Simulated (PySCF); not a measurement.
## Atomic calculation for Br³⁺

Br³⁺, configuration 1s2 2s2 2p6 3s2 3p6 3d10 4s2 4p2, multiplicity 3. Computed at this level: unrestricted r2SCAN, aug-cc-pVTZ-DK, spin-free X2C-1e, Gaussian nucleus (PySCF).

### The input
```python
from pyscf import gto, scf, dft, mp, cc
import basis_set_exchange as bse
mol = gto.M(atom="Br 0 0 0", charge=3, spin=2, symmetry="D2h",
            basis=gto.basis.parse(bse.get_basis("aug-cc-pVTZ-DK", elements=["Br"], fmt="nwchem")),
            nucmod="G")
mf = dft.UKS(mol, xc="R2SCAN").sfx2c1e()
mf.irrep_nelec = {'Ag': (6, 6), 'B1g': (1, 1), 'B2g': (1, 1), 'B3g': (1, 1), 'B1u': (3, 2), 'B2u': (3, 2), 'B3u': (2, 2)}
mf.kernel()
```

The script is an equivalent of what the driver set up; the driver started from orbitals of its own, so the log can be shorter than this script's would be, and it computed the properties (radii, ⟨L²⟩, response) afterwards. It held the occupations shell by shell, which the script's counts by irreducible representation don't always enforce.

Hardware: 1 CPU thread, shared host.

### Output (extracts)
```
damping factor = 0
level_shift factor = 0
DIIS = <class 'pyscf.scf.diis.CDIIS'>
diis_start_cycle = 1
diis_space = 10
diis_damp = 0
SCF conv_tol = 1e-09
SCF conv_tol_grad = None
number electrons alpha = 17  beta = 15
XC functionals = R2SCAN
    J. W. Furness, A. D. Kaplan, J. Ning, J. P. Perdew, and J. Sun.,  J. Phys. Chem. Lett. 11, 8208-8215 (2020)
    J. W. Furness, A. D. Kaplan, J. Ning, J. P. Perdew, and J. Sun.,  J. Phys. Chem. Lett. 11, 9248-9248 (2020)
    J. W. Furness, A. D. Kaplan, J. Ning, J. P. Perdew, and J. Sun.,  J. Phys. Chem. Lett. 11, 8208-8215 (2020)
    J. W. Furness, A. D. Kaplan, J. Ning, J. P. Perdew, and J. Sun.,  J. Phys. Chem. Lett. 11, 9248-9248 (2020)
cycle= 1 E= -2603.66452314663  delta_E= -0.00806  |g|= 0.0751  |ddm|=  0.3
cycle= 2 E= -2603.66500461242  delta_E= -0.000481  |g|= 0.045  |ddm|= 0.0965
cycle= 3 E= -2603.66527359174  delta_E= -0.000269  |g|= 0.00104  |ddm|= 0.0402
cycle= 4 E= -2603.66527411991  delta_E= -5.28e-07  |g|= 0.00012  |ddm|= 0.00133
cycle= 5 E= -2603.66527412384  delta_E= -3.92e-09  |g|= 3.54e-06  |ddm|= 0.000192
cycle= 6 E= -2603.66527412384  delta_E= -8.19e-12  |g|= 1.74e-07  |ddm|= 5.02e-06
converged SCF energy = -2603.66527412384  <S^2> = 2.0030655  2S+1 = 3.002043
```

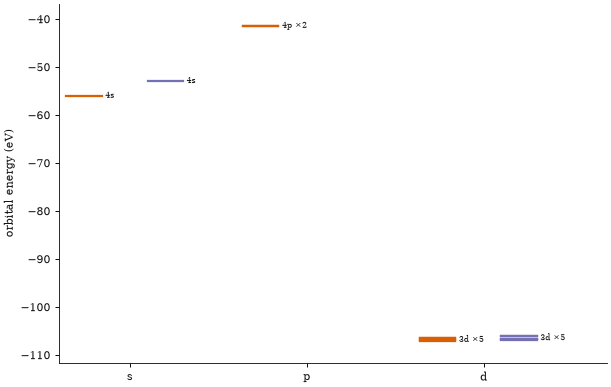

**Figure 1.** Orbital energies of the mean field, from the top down to −107.1 eV, by angular momentum, α spin at the left of each column and β at the right; ×n counts the orbitals under one label. The highest filled orbital is 4p α at −41.4 eV, the lowest empty one p α at −40.6 eV.

### Results in brief

- outcome: converged
- total energy: −2603.6653 hartree
- ⟨S²⟩: 2.003
- ⟨L²⟩: 2.01
- SCF iterations: 6
- CPU time: 1.8 s (integrals apart)
